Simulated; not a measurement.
CH6B: molecular dynamics (part 1 of 3)

CH6B, multiplicity 2, computed with UKS B3LYP-D4/def2-SVP.

It belongs to a series of runs on one base structure; here: dynamics from the highest image of the converged band. Figures and captions count atoms from 1; the log counts them from 0 in places.

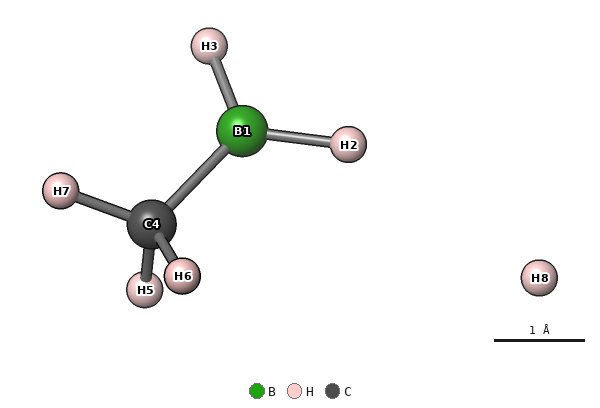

**Figure 1.** The structure as given in the input (ball-and-stick view, seen at a tilt; atoms are numbered from 1 in the order of the input). Bond lengths as drawn: B–C 1.56 Å, B–H 1.21 Å and C–H 1.10 to 1.11 Å.

**Results in brief**

| quantity | value |
| --- | --- |
| outcome | finished |
| mean temperature over the second half | 195 K |
| trajectory | 200 steps, 100 fs |
| ensemble | nve |
| temperature in the input | 300.0 K |
| time step | 0.5 fs |
| potential energy (last step) | −1806.8091 eV |
| mean-field energy (last step) | −1806.7104 eV |
| ⟨S²⟩ (last step) | 0.750 |
| largest force (length of the vector) (last step) | 1.284 eV/Å |
| hardware | 1 thread of Arm Neoverse V1, 24 GiB of memory available, shared host |
| wall time | 5.6 min |
| peak memory | 0.12 GiB |

**Remarks**

So short a trajectory is not equilibrated.

**Input**
```yaml
crystal:
  periodic: [false, false, false]
  atoms:
    - { symbol: B, position_ang: [0.077339, 0.043272, -0.235981] }
    - { symbol: H, position_ang: [0.261929, 0.325486, 0.926019] }
    - { symbol: H, position_ang: [1.028825, -0.319296, -0.888862] }
    - { symbol: C, position_ang: [-1.354797, 0.062726, -0.845195] }
    - { symbol: H, position_ang: [-1.733889, -0.962961, -0.6329] }
    - { symbol: H, position_ang: [-2.062582, 0.749931, -0.356344] }
    - { symbol: H, position_ang: [-1.398916, 0.178791, -1.939068] }
    - { symbol: H, position_ang: [-0.292509, -0.077948, 3.461631] }
magnetization:
  spin_polarized: true
  initial_magnetization: 1
basis:
  gaussian: { orbitals: def2-SVP }
hamiltonian:
  xc: b3lyp
  dispersion: d4
md:
  timestep: 0.5
  n_steps: 200
  ensemble: nve
  temperature: 300.0
  initial_velocities: maxwell_boltzmann
  seed: 2262
```

Launch command:
```bash
dft run input.yaml --threads 1 --pin off --max-ram 2048MiB --backend cpu --events-out ev --progress --plain --runs-dir out
```

**Output**
```
Engine: dft, aarch64-unknown-linux-gnu
Functional definition: B3LYP
  parameter a0 = 0.2
  parameter ax = 0.72
  parameter ac = 0.81
  exchange = (1 - a0 - ax)*slater_x + ax*b88_x + a0*exact_x
  correlation = (1 - ac)*vwn_rpa_c + ac*lyp_c
653 factors; integrals over basis functions are off by at most 4.1e-4 eV
mean field evaluation 1: about -1802.2093 eV, gradient 3.0e1 eV
mean field evaluation 2: about -1800.8232 eV, gradient 3.3e1 eV
mean field evaluation 4: about -1806.7814 eV, gradient 4.4e-1 eV
mean field evaluation 8: about -1806.7938 eV, gradient 9.3e-3 eV
mean field -1806.79384182 eV, -66.3984489980 hartree, gradient 4.6e-5 eV, S^2 0.750093; 0 other end points of the search recorded, 0 dependent functions left out
the calculation of the forces begins
reference -1806.79409691 eV, -66.3984583724 hartree; 9, 8 occupied and 49, 50 virtual orbitals, 653 factors
md step     0: t =     0.00 fs  T =   300.0 K  F+E_penalty+E_count = -1806.90301431 eV  E_kin = 0.232668 eV  conserved = -1806.67034631 eV  (24 SCF iters)
these checks for a lower state are left out or cut short: starts, cluster_reference, orbital_swaps, neighbouring_geometries, increment
653 factors; integrals over basis functions are off by at most 3.9e-4 eV
mean field evaluation 16: about -1806.7725 eV, gradient 5.6e-1 eV
mean field -1806.78577478 eV, -66.3981525398 hartree, gradient 7.2e-6 eV, S^2 0.750084; 0 other end points of the search recorded, 0 dependent functions left out
the calculation of the forces begins
reference -1806.78602992 eV, -66.3981619159 hartree; 9, 8 occupied and 49, 50 virtual orbitals, 653 factors
md step     1: t =     0.50 fs  T =   289.5 K  F+E_penalty+E_count = -1806.89477608 eV  E_kin = 0.224537 eV  conserved = -1806.67023867 eV  (28 SCF iters, 3 dispersion substeps)
[... from here on the SCF iterations and repeated set-up lines of each step are left out, up to the last step ...]
md step     2: t =     1.00 fs  T =   261.1 K  F+E_penalty+E_count = -1806.87235187 eV  E_kin = 0.202517 eV  conserved = -1806.66983477 eV  (28 SCF iters, 3 dispersion substeps)
md step     3: t =     1.50 fs  T =   223.1 K  F+E_penalty+E_count = -1806.84224811 eV  E_kin = 0.173004 eV  conserved = -1806.66924411 eV  (23 SCF iters, 3 dispersion substeps)
md step     4: t =     2.00 fs  T =   187.1 K  F+E_penalty+E_count = -1806.81377880 eV  E_kin = 0.145106 eV  conserved = -1806.66867300 eV  (22 SCF iters, 3 dispersion substeps)
md step     5: t =     2.50 fs  T =   164.4 K  F+E_penalty+E_count = -1806.79585320 eV  E_kin = 0.127506 eV  conserved = -1806.66834731 eV  (22 SCF iters, 3 dispersion substeps)
md step     6: t =     3.00 fs  T =   161.3 K  F+E_penalty+E_count = -1806.79353185 eV  E_kin = 0.125134 eV  conserved = -1806.66839751 eV  (22 SCF iters, 3 dispersion substeps)
md step     7: t =     3.50 fs  T =   177.0 K  F+E_penalty+E_count = -1806.80605310 eV  E_kin = 0.137268 eV  conserved = -1806.66878554 eV  (23 SCF iters, 3 dispersion substeps)
md step     8: t =     4.00 fs  T =   203.8 K  F+E_penalty+E_count = -1806.82739340 eV  E_kin = 0.158060 eV  conserved = -1806.66933350 eV  (22 SCF iters, 3 dispersion substeps)
md step     9: t =     4.50 fs  T =   231.0 K  F+E_penalty+E_count = -1806.84895186 eV  E_kin = 0.179125 eV  conserved = -1806.66982710 eV  (22 SCF iters, 3 dispersion substeps)
md step    10: t =     5.00 fs  T =   248.5 K  F+E_penalty+E_count = -1806.86284864 eV  E_kin = 0.192737 eV  conserved = -1806.67011207 eV  (28 SCF iters, 3 dispersion substeps)
md step    11: t =     5.50 fs  T =   250.5 K  F+E_penalty+E_count = -1806.86437962 eV  E_kin = 0.194248 eV  conserved = -1806.67013129 eV  (28 SCF iters, 3 dispersion substeps)
md step    12: t =     6.00 fs  T =   236.1 K  F+E_penalty+E_count = -1806.85300283 eV  E_kin = 0.183092 eV  conserved = -1806.66991108 eV  (28 SCF iters, 3 dispersion substeps)
md step    13: t =     6.50 fs  T =   209.5 K  F+E_penalty+E_count = -1806.83199685 eV  E_kin = 0.162465 eV  conserved = -1806.66953137 eV  (23 SCF iters, 3 dispersion substeps)
md step    14: t =     7.00 fs  T =   178.1 K  F+E_penalty+E_count = -1806.80722388 eV  E_kin = 0.138123 eV  conserved = -1806.66910039 eV  (22 SCF iters, 3 dispersion substeps)
md step    15: t =     7.50 fs  T =   150.4 K  F+E_penalty+E_count = -1806.78540981 eV  E_kin = 0.116677 eV  conserved = -1806.66873266 eV  (23 SCF iters, 3 dispersion substeps)
md step    16: t =     8.00 fs  T =   133.8 K  F+E_penalty+E_count = -1806.77231802 eV  E_kin = 0.103794 eV  conserved = -1806.66852368 eV  (23 SCF iters, 3 dispersion substeps)
md step    17: t =     8.50 fs  T =   132.4 K  F+E_penalty+E_count = -1806.77123351 eV  E_kin = 0.102710 eV  conserved = -1806.66852390 eV  (23 SCF iters, 3 dispersion substeps)
md step    18: t =     9.00 fs  T =   146.3 K  F+E_penalty+E_count = -1806.78216163 eV  E_kin = 0.113437 eV  conserved = -1806.66872493 eV  (22 SCF iters, 3 dispersion substeps)
md step    19: t =     9.50 fs  T =   171.3 K  F+E_penalty+E_count = -1806.80195179 eV  E_kin = 0.132885 eV  conserved = -1806.66906702 eV  (23 SCF iters, 3 dispersion substeps)
md step    20: t =    10.00 fs  T =   200.9 K  F+E_penalty+E_count = -1806.82524063 eV  E_kin = 0.155780 eV  conserved = -1806.66946042 eV  (25 SCF iters, 3 dispersion substeps)
md step    21: t =    10.50 fs  T =   227.0 K  F+E_penalty+E_count = -1806.84588609 eV  E_kin = 0.176079 eV  conserved = -1806.66980757 eV  (23 SCF iters, 3 dispersion substeps)
md step    22: t =    11.00 fs  T =   243.1 K  F+E_penalty+E_count = -1806.85854060 eV  E_kin = 0.188523 eV  conserved = -1806.67001785 eV  (29 SCF iters, 3 dispersion substeps)
md step    23: t =    11.50 fs  T =   245.1 K  F+E_penalty+E_count = -1806.86009951 eV  E_kin = 0.190078 eV  conserved = -1806.67002161 eV  (28 SCF iters, 3 dispersion substeps)
md step    24: t =    12.00 fs  T =   233.3 K  F+E_penalty+E_count = -1806.85076547 eV  E_kin = 0.180971 eV  conserved = -1806.66979495 eV  (28 SCF iters, 3 dispersion substeps)
md step    25: t =    12.50 fs  T =   212.7 K  F+E_penalty+E_count = -1806.83434153 eV  E_kin = 0.164951 eV  conserved = -1806.66939066 eV  (23 SCF iters, 3 dispersion substeps)
md step    26: t =    13.00 fs  T =   191.3 K  F+E_penalty+E_count = -1806.81731195 eV  E_kin = 0.148362 eV  conserved = -1806.66895000 eV  (24 SCF iters, 3 dispersion substeps)
md step    27: t =    13.50 fs  T =   177.9 K  F+E_penalty+E_count = -1806.80660443 eV  E_kin = 0.137944 eV  conserved = -1806.66866014 eV  (22 SCF iters, 3 dispersion substeps)
md step    28: t =    14.00 fs  T =   178.0 K  F+E_penalty+E_count = -1806.80672587 eV  E_kin = 0.138067 eV  conserved = -1806.66865887 eV  (22 SCF iters, 3 dispersion substeps)
md step    29: t =    14.50 fs  T =   191.8 K  F+E_penalty+E_count = -1806.81769642 eV  E_kin = 0.148749 eV  conserved = -1806.66894727 eV  (22 SCF iters, 3 dispersion substeps)
md step    30: t =    15.00 fs  T =   213.6 K  F+E_penalty+E_count = -1806.83504430 eV  E_kin = 0.165659 eV  conserved = -1806.66938572 eV  (22 SCF iters, 3 dispersion substeps)
md step    31: t =    15.50 fs  T =   234.8 K  F+E_penalty+E_count = -1806.85191158 eV  E_kin = 0.182132 eV  conserved = -1806.66977961 eV  (22 SCF iters, 3 dispersion substeps)
md step    32: t =    16.00 fs  T =   247.6 K  F+E_penalty+E_count = -1806.86202630 eV  E_kin = 0.192044 eV  conserved = -1806.66998222 eV  (28 SCF iters, 3 dispersion substeps)
md step    33: t =    16.50 fs  T =   247.6 K  F+E_penalty+E_count = -1806.86200934 eV  E_kin = 0.192064 eV  conserved = -1806.66994551 eV  (28 SCF iters, 3 dispersion substeps)
md step    34: t =    17.00 fs  T =   235.3 K  F+E_penalty+E_count = -1806.85220178 eV  E_kin = 0.182491 eV  conserved = -1806.66971122 eV  (28 SCF iters, 3 dispersion substeps)
md step    35: t =    17.50 fs  T =   215.0 K  F+E_penalty+E_count = -1806.83608368 eV  E_kin = 0.166709 eV  conserved = -1806.66937475 eV  (22 SCF iters, 3 dispersion substeps)
md step    36: t =    18.00 fs  T =   193.1 K  F+E_penalty+E_count = -1806.81880770 eV  E_kin = 0.149760 eV  conserved = -1806.66904814 eV  (23 SCF iters, 3 dispersion substeps)
md step    37: t =    18.50 fs  T =   176.1 K  F+E_penalty+E_count = -1806.80543717 eV  E_kin = 0.136610 eV  conserved = -1806.66882738 eV  (23 SCF iters, 3 dispersion substeps)
md step    38: t =    19.00 fs  T =   168.5 K  F+E_penalty+E_count = -1806.79942097 eV  E_kin = 0.130655 eV  conserved = -1806.66876595 eV  (22 SCF iters, 3 dispersion substeps)
md step    39: t =    19.50 fs  T =   171.3 K  F+E_penalty+E_count = -1806.80172991 eV  E_kin = 0.132867 eV  conserved = -1806.66886288 eV  (23 SCF iters, 3 dispersion substeps)
md step    40: t =    20.00 fs  T =   182.8 K  F+E_penalty+E_count = -1806.81084236 eV  E_kin = 0.141770 eV  conserved = -1806.66907255 eV  (23 SCF iters, 3 dispersion substeps)
md step    41: t =    20.50 fs  T =   198.7 K  F+E_penalty+E_count = -1806.82343840 eV  E_kin = 0.154109 eV  conserved = -1806.66932935 eV  (25 SCF iters, 3 dispersion substeps)
md step    42: t =    21.00 fs  T =   213.9 K  F+E_penalty+E_count = -1806.83543765 eV  E_kin = 0.165868 eV  conserved = -1806.66956975 eV  (23 SCF iters, 3 dispersion substeps)
md step    43: t =    21.50 fs  T =   223.4 K  F+E_penalty+E_count = -1806.84303806 eV  E_kin = 0.173297 eV  conserved = -1806.66974074 eV  (24 SCF iters, 3 dispersion substeps)
md step    44: t =    22.00 fs  T =   224.1 K  F+E_penalty+E_count = -1806.84360071 eV  E_kin = 0.173802 eV  conserved = -1806.66979859 eV  (24 SCF iters, 3 dispersion substeps)
md step    45: t =    22.50 fs  T =   214.9 K  F+E_penalty+E_count = -1806.83636729 eV  E_kin = 0.166657 eV  conserved = -1806.66970995 eV  (23 SCF iters, 3 dispersion substeps)
md step    46: t =    23.00 fs  T =   197.9 K  F+E_penalty+E_count = -1806.82295687 eV  E_kin = 0.153489 eV  conserved = -1806.66946787 eV  (23 SCF iters, 3 dispersion substeps)
md step    47: t =    23.50 fs  T =   178.3 K  F+E_penalty+E_count = -1806.80739449 eV  E_kin = 0.138276 eV  conserved = -1806.66911888 eV  (23 SCF iters, 3 dispersion substeps)
md step    48: t =    24.00 fs  T =   163.1 K  F+E_penalty+E_count = -1806.79528874 eV  E_kin = 0.126510 eV  conserved = -1806.66877904 eV  (23 SCF iters, 3 dispersion substeps)
md step    49: t =    24.50 fs  T =   159.1 K  F+E_penalty+E_count = -1806.79197838 eV  E_kin = 0.123373 eV  conserved = -1806.66860528 eV  (22 SCF iters, 3 dispersion substeps)
md step    50: t =    25.00 fs  T =   169.4 K  F+E_penalty+E_count = -1806.80013275 eV  E_kin = 0.131418 eV  conserved = -1806.66871429 eV  (22 SCF iters, 3 dispersion substeps)
md step    51: t =    25.50 fs  T =   192.0 K  F+E_penalty+E_count = -1806.81803098 eV  E_kin = 0.148936 eV  conserved = -1806.66909495 eV  (22 SCF iters, 3 dispersion substeps)
md step    52: t =    26.00 fs  T =   219.4 K  F+E_penalty+E_count = -1806.83977316 eV  E_kin = 0.170180 eV  conserved = -1806.66959356 eV  (23 SCF iters, 3 dispersion substeps)
md step    53: t =    26.50 fs  T =   241.9 K  F+E_penalty+E_count = -1806.85761591 eV  E_kin = 0.187621 eV  conserved = -1806.66999461 eV  (28 SCF iters, 3 dispersion substeps)
md step    54: t =    27.00 fs  T =   251.6 K  F+E_penalty+E_count = -1806.86524603 eV  E_kin = 0.195110 eV  conserved = -1806.67013571 eV  (28 SCF iters, 3 dispersion substeps)
md step    55: t =    27.50 fs  T =   245.4 K  F+E_penalty+E_count = -1806.86029023 eV  E_kin = 0.190313 eV  conserved = -1806.66997692 eV  (28 SCF iters, 3 dispersion substeps)
md step    56: t =    28.00 fs  T =   226.1 K  F+E_penalty+E_count = -1806.84498979 eV  E_kin = 0.175391 eV  conserved = -1806.66959862 eV  (23 SCF iters, 3 dispersion substeps)
md step    57: t =    28.50 fs  T =   201.0 K  F+E_penalty+E_count = -1806.82502298 eV  E_kin = 0.155872 eV  conserved = -1806.66915144 eV  (23 SCF iters, 3 dispersion substeps)
md step    58: t =    29.00 fs  T =   178.5 K  F+E_penalty+E_count = -1806.80721165 eV  E_kin = 0.138420 eV  conserved = -1806.66879119 eV  (22 SCF iters, 3 dispersion substeps)
md step    59: t =    29.50 fs  T =   165.7 K  F+E_penalty+E_count = -1806.79711178 eV  E_kin = 0.128489 eV  conserved = -1806.66862279 eV  (23 SCF iters, 3 dispersion substeps)
md step    60: t =    30.00 fs  T =   165.9 K  F+E_penalty+E_count = -1806.79736203 eV  E_kin = 0.128691 eV  conserved = -1806.66867106 eV  (23 SCF iters, 3 dispersion substeps)
md step    61: t =    30.50 fs  T =   178.4 K  F+E_penalty+E_count = -1806.80725055 eV  E_kin = 0.138363 eV  conserved = -1806.66888805 eV  (23 SCF iters, 3 dispersion substeps)
md step    62: t =    31.00 fs  T =   198.9 K  F+E_penalty+E_count = -1806.82340892 eV  E_kin = 0.154221 eV  conserved = -1806.66918789 eV  (23 SCF iters, 3 dispersion substeps)
md step    63: t =    31.50 fs  T =   221.3 K  F+E_penalty+E_count = -1806.84112293 eV  E_kin = 0.171637 eV  conserved = -1806.66948572 eV  (25 SCF iters, 3 dispersion substeps)
md step    64: t =    32.00 fs  T =   239.8 K  F+E_penalty+E_count = -1806.85567257 eV  E_kin = 0.185952 eV  conserved = -1806.66972026 eV  (24 SCF iters, 3 dispersion substeps)
md step    65: t =    32.50 fs  T =   249.5 K  F+E_penalty+E_count = -1806.86334111 eV  E_kin = 0.193486 eV  conserved = -1806.66985560 eV  (24 SCF iters, 3 dispersion substeps)
md step    66: t =    33.00 fs  T =   247.8 K  F+E_penalty+E_count = -1806.86203421 eV  E_kin = 0.192162 eV  conserved = -1806.66987228 eV  (28 SCF iters, 3 dispersion substeps)
md step    67: t =    33.50 fs  T =   234.5 K  F+E_penalty+E_count = -1806.85161790 eV  E_kin = 0.181858 eV  conserved = -1806.66976034 eV  (24 SCF iters, 3 dispersion substeps)
md step    68: t =    34.00 fs  T =   212.2 K  F+E_penalty+E_count = -1806.83406092 eV  E_kin = 0.164537 eV  conserved = -1806.66952368 eV  (24 SCF iters, 3 dispersion substeps)
md step    69: t =    34.50 fs  T =   185.8 K  F+E_penalty+E_count = -1806.81331158 eV  E_kin = 0.144115 eV  conserved = -1806.66919614 eV  (23 SCF iters, 3 dispersion substeps)
md step    70: t =    35.00 fs  T =   162.2 K  F+E_penalty+E_count = -1806.79468068 eV  E_kin = 0.125822 eV  conserved = -1806.66885870 eV  (24 SCF iters, 3 dispersion substeps)
md step    71: t =    35.50 fs  T =   148.1 K  F+E_penalty+E_count = -1806.78351598 eV  E_kin = 0.114883 eV  conserved = -1806.66863327 eV  (22 SCF iters, 3 dispersion substeps)
md step    72: t =    36.00 fs  T =   147.9 K  F+E_penalty+E_count = -1806.78331192 eV  E_kin = 0.114677 eV  conserved = -1806.66863471 eV  (23 SCF iters, 3 dispersion substeps)
md step    73: t =    36.50 fs  T =   161.3 K  F+E_penalty+E_count = -1806.79400143 eV  E_kin = 0.125105 eV  conserved = -1806.66889615 eV  (23 SCF iters, 3 dispersion substeps)
md step    74: t =    37.00 fs  T =   183.3 K  F+E_penalty+E_count = -1806.81151579 eV  E_kin = 0.142190 eV  conserved = -1806.66932593 eV  (22 SCF iters, 3 dispersion substeps)
md step    75: t =    37.50 fs  T =   205.6 K  F+E_penalty+E_count = -1806.82920617 eV  E_kin = 0.159462 eV  conserved = -1806.66974387 eV  (23 SCF iters, 3 dispersion substeps)
md step    76: t =    38.00 fs  T =   220.0 K  F+E_penalty+E_count = -1806.84057334 eV  E_kin = 0.170595 eV  conserved = -1806.66997815 eV  (24 SCF iters, 3 dispersion substeps)
md step    77: t =    38.50 fs  T =   221.7 K  F+E_penalty+E_count = -1806.84188402 eV  E_kin = 0.171932 eV  conserved = -1806.66995176 eV  (28 SCF iters, 3 dispersion substeps)
md step    78: t =    39.00 fs  T =   211.0 K  F+E_penalty+E_count = -1806.83337844 eV  E_kin = 0.163671 eV  conserved = -1806.66970723 eV  (22 SCF iters, 3 dispersion substeps)
md step    79: t =    39.50 fs  T =   192.5 K  F+E_penalty+E_count = -1806.81867257 eV  E_kin = 0.149305 eV  conserved = -1806.66936745 eV  (23 SCF iters, 3 dispersion substeps)
md step    80: t =    40.00 fs  T =   172.6 K  F+E_penalty+E_count = -1806.80291791 eV  E_kin = 0.133852 eV  conserved = -1806.66906553 eV  (24 SCF iters, 3 dispersion substeps)
md step    81: t =    40.50 fs  T =   157.2 K  F+E_penalty+E_count = -1806.79076601 eV  E_kin = 0.121881 eV  conserved = -1806.66888521 eV  (23 SCF iters, 3 dispersion substeps)
md step    82: t =    41.00 fs  T =   149.8 K  F+E_penalty+E_count = -1806.78504457 eV  E_kin = 0.116204 eV  conserved = -1806.66884101 eV  (22 SCF iters, 3 dispersion substeps)
```
